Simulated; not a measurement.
Single-point calculation, with input and output: CO

The run: single-point calculation of CO. Method and program: wB97M-V/def2-SVP, RKS.

The geometry was optimised with r2SCAN/def2-SVP.

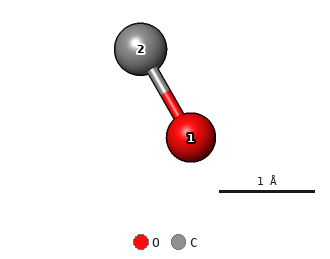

Fig. 1: The input geometry (ball-and-stick view, seen at an oblique angle; atoms are numbered from 1 in the order of the input). Bond lengths as drawn: C–O 1.13 Å.

### Input file
```yaml
basis:
  gaussian:
    orbitals: def2-SVP
crystal:
  periodic: [false, false, false]
  atoms:
    - {symbol: O, position_ang: [-0.700088, -2.611456, -0.693658]}
    - {symbol: C, position_ang: [-0.691912, -1.501144, -0.470642]}
hamiltonian:
  xc: {name: wB97M-V}
```

Launch command:
```bash
dft run run.yaml --threads 1 --pin off --max-ram 3480MiB --events-out events.jsonl --progress --plain --runs-dir runs
```

### Output
```
Functional definition: wB97M-V
  name "wB97M-V"
  parameter omega = 0.3/bohr
  parameter cx = 0.15
  parameter cx01 = 1.007
  parameter cx10 = 0.259
  parameter css00 = 0.443
  parameter css04 = -1.437
  parameter css10 = -4.535
  parameter css20 = -3.390
  parameter css43 = 4.278
  parameter cos00 = 1.000
  parameter cos10 = 1.358
  parameter cos20 = 2.924
  parameter cos21 = -8.812
  parameter cos60 = -1.390
  parameter cos61 = 9.142
  parameter b = 6.0
  parameter c = 0.01
  gx(w, u) = 1 - cx + cx01*u + cx10*w
  gss(w, u) = css00 + css04*u^4 + css10*w + css20*w^2 + css43*w^4*u^3
  gos(w, u) = cos00 + cos10*w + (cos20 + cos21*u)*w^2 + (cos60 + cos61*u)*w^6
  exchange = spin_sum(e_x_unif_sr(omega)*gx(b97_w, b97_u_x)) + cx*exact_x_sr(omega) + exact_x_lr(omega)
  correlation = spin_sum(e_c_pw_mod_same_spin*gss(b97_w, b97_u_same))
      + integral(e_c_pw_mod_opposite_spin*gos(b97_w_opposite, b97_u_opposite)) + vv10(b, c)
274 factors; integrals over basis functions are off by at most 1.0e-3 eV
52 factors; integrals over basis functions are off by at most 2.8e-5 eV
mean field evaluation 1: about -3079.0264 eV, gradient 2.7e1 eV
mean field evaluation 2: about -3077.6807 eV, gradient 4.0e1 eV
mean field evaluation 4: about -3080.3164 eV, gradient 4.4e-1 eV
mean field evaluation 8: about -3080.3182 eV, gradient 8.8e-3 eV
mean field -3080.31824949 eV, -113.1996077539 hartree, gradient 9.4e-6 eV, S^2 0.000000; 0 other end points of the search recorded, 0 dependent functions left out
reference -3080.31826592 eV, -113.1996083580 hartree; 7, 7 occupied and 21, 21 virtual orbitals, 274 factors
Total energy: -3080.31826592 eV, -113.1996083580 hartree
```

### Results in brief

| quantity | value |
| --- | --- |
| outcome | converged |
| total energy | −113.199608 hartree |
| basis functions | 28 |
| SCF solution under orbital rotations | stable |
| hardware | 1 thread of Arm Neoverse V2, 24 GiB of memory available, shared host |
| wall time | 0.76 s |
| peak memory | 0.082 GiB |
